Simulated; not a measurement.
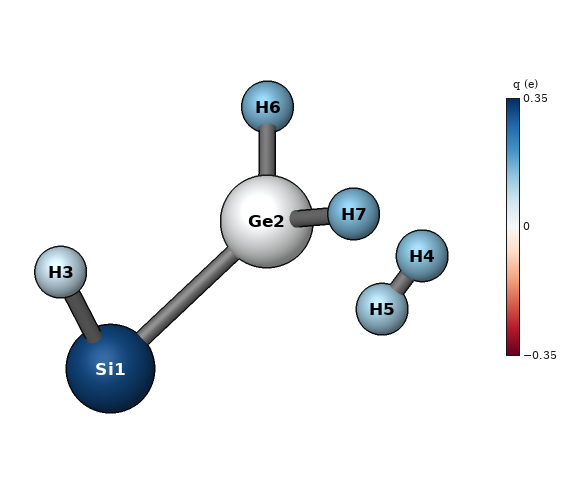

Atoms are coloured by their Mulliken charges. Charge +1, singlet. The computed structure is the end point of a PBE0-D4/def2-TZVP optimisation. No frequency run is at hand to confirm it as a minimum. Properties computed with RKS PBE0-D4/def2-TZVP.

Give the Mulliken charges atom by atom.

```json
{"atom": "Si1", "value (e)": "0.32"}
{"atom": "Ge2", "value (e)": "0.00"}
{"atom": "H3", "value (e)": "0.08"}
{"atom": "H4", "value (e)": "0.15"}
{"atom": "H5", "value (e)": "0.12"}
{"atom": "H6", "value (e)": "0.16"}
{"atom": "H7", "value (e)": "0.16"}
```

Mulliken values depend strongly on the basis set and can even reverse the polarity of a bond.

Time and hardware: the PBE0-D4/def2-TZVP run behind this (7 atoms in its input) took 27 s on 2 threads of Arm Neoverse N1. The host was shared, so the time is rough. The program was a development build.
